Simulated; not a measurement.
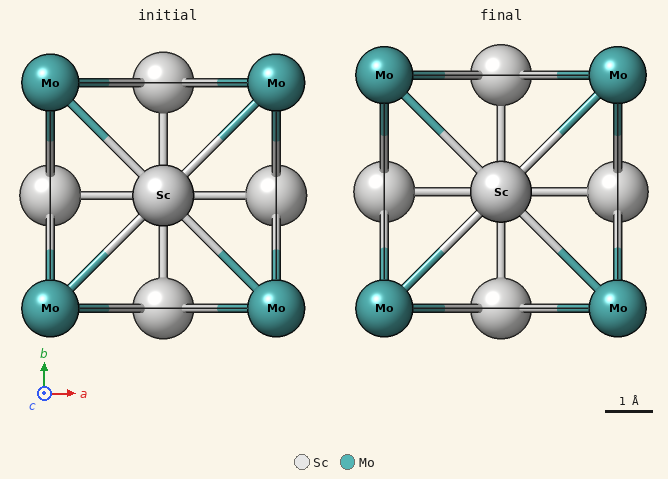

The structure of crystalline Sc₄Mo (a generated structure, set up in Pm-3m) before (left) and after (right) a relaxation, at one scale.

A ball-and-stick model of the cell of the calculation, seen along the c axis.

Method: DFT PBE, scalar-relativistic, plane waves, PAW.

The input:
```yaml
crystal:
  lattice:
    - [4.8083440427, 0.0, 0.0]
    - [0.0, 4.8083440427, 0.0]
    - [0.0, 0.0, 4.8083440427]
  atoms:
    - { symbol: Sc, position: [0.5, 0.5, 0.5] }
    - { symbol: Sc, position: [0.0, 0.5, 0.5] }
    - { symbol: Sc, position: [0.5, 0.0, 0.5] }
    - { symbol: Sc, position: [0.5, 0.5, 0.0] }
    - { symbol: Mo, position: [0.0, 0.0, 0.0], spin: 2.74 }
basis:
  ecutwfc: 420
kpoints:
  mp_grid: { grid: [8, 8, 8] }
hamiltonian:
  xc: pbe
scf:
  occupations: { method: gaussian, width: 0.1 }
output:
  forces: true
  stress: true
  eigenvalues: true
  populations: true
magnetization:
  spin_polarized: true
relax:
  adjacent_minimum: "off"
  f_tol: 0.01
  max_steps: 80
  cell: { stress_tol: 0.05 }
```

Command:
```bash
dft run input.yaml --threads 1 --pin off --max-ram 2560MiB --backend cpu --events-out ev --progress --plain --runs-dir out
```

Question: What changed between the two?

Answer: After 4 accepted moves (6 points after the start) the energy has fallen by 94.3 meV per cell of the calculation. All forces vanish by symmetry, so only the cell relaxes. The pressure goes from 3.14 to −0.02 GPa. The line search rejected the trial step at point 4 of the run, counted from 0. The SCF was repeated once at an unchanged geometry on a basis and grid sized afresh for the cell, which shifted the energy by 1.9 meV per cell of the calculation at most. The atoms keep their places relative to the cell (all moves are under 0.005 Å). The volume changes by +10.3 %, with a = b = c 4.808 → 4.968 Å (+3.3 %). Near-neighbour distances that change, for instance: Sc2–Mo5 3.400 → 3.513 Å, Sc1–Sc2 2.404 → 2.484 Å. The space group stays Pm-3m (No. 221).

Run time: the PBE cell relaxation behind this (5 atoms in its input) took 3.5 min of wall time on one thread of Intel Xeon Platinum 8488C (Sapphire Rapids), with a peak memory of 0.64 GiB. The host was shared with other jobs. The program was a development build.
